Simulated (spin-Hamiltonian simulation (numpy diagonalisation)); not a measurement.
# Fe³⁺: spin levels against field

Levels of a spin Hamiltonian for Fe³⁺ with the field along z. Spin S = 5/2; g = 2.0136; D = −16000 MHz.

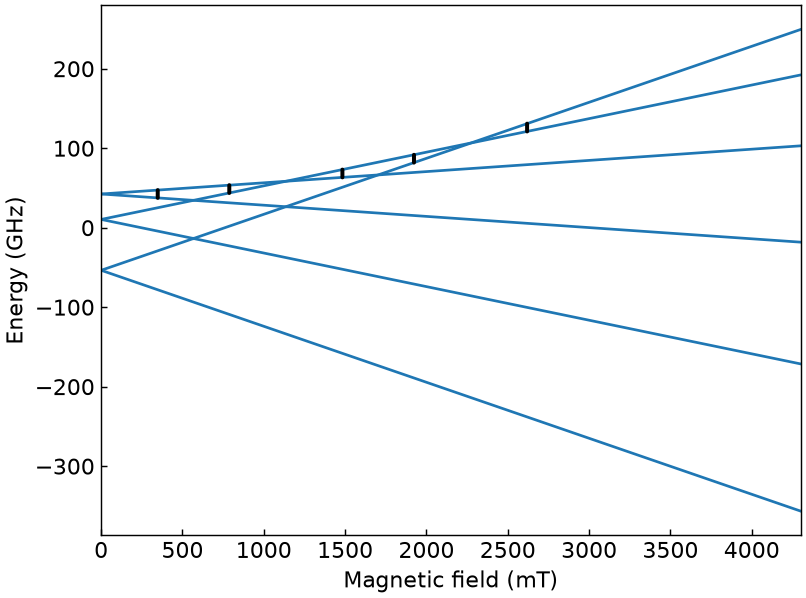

The diagram has 6 levels: 2S + 1 = 6 for the electron spin; the nucleus is left out. At zero field they fall into three groups between 0 and 96000 MHz above the lowest. The splitting is the zero-field splitting of the electron spin. Short strokes mark the allowed transitions at 9.8 GHz: 347.7 mT, 787.7 mT, 1483.2 mT, 1923.2 mT and 2618.6 mT. Several levels cross or nearly cross as the Zeeman energy overtakes the zero-field splitting.

Values given without a source come from calculations.
